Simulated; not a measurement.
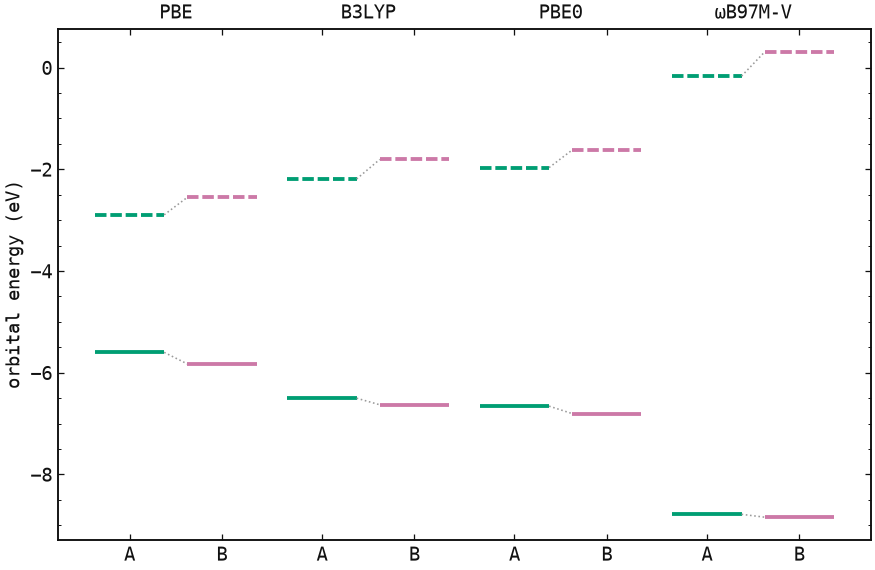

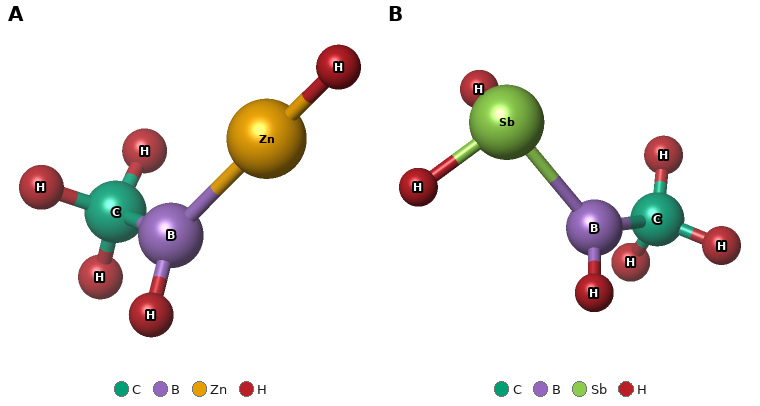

One change: A, CH₅BZn (SMILES C[BH][ZnH]), becomes B, CH₆BSb (SMILES C[BH][SbH2]). ZnH on B is replaced by SbH₂. HOMO (solid) and LUMO (dashed) computed in def2-TZVPP at PBE0-D4/def2-TZVP geometries, both minima by their frequencies, gas phase. Empty levels above zero depend strongly on the basis.

> What does the change do to HOMO and LUMO?

PBE: the HOMO falls by 0.23 eV, the LUMO rises by 0.34 eV, and the separation goes from 2.71 to 3.28 eV. B3LYP: the HOMO falls by 0.13 eV, the LUMO rises by 0.38 eV, and the separation goes from 4.31 to 4.83 eV. PBE0: the HOMO falls by 0.15 eV, the LUMO rises by 0.35 eV, and the separation goes from 4.69 to 5.18 eV. ωB97M-V: the HOMO falls by 0.06 eV, the LUMO rises by 0.47 eV, and the separation goes from 8.62 to 9.15 eV.

> Do the functionals agree on the effect?

They agree on the direction for both levels; the HOMO shift lies between −0.23 and −0.06 eV and the LUMO shift between 0.34 and 0.47 eV, while the separations themselves differ by up to 5.9 eV between functionals.

Caveats: core potentials past krypton; spin-orbit coupling is left out, and with Sb it can shift these values.
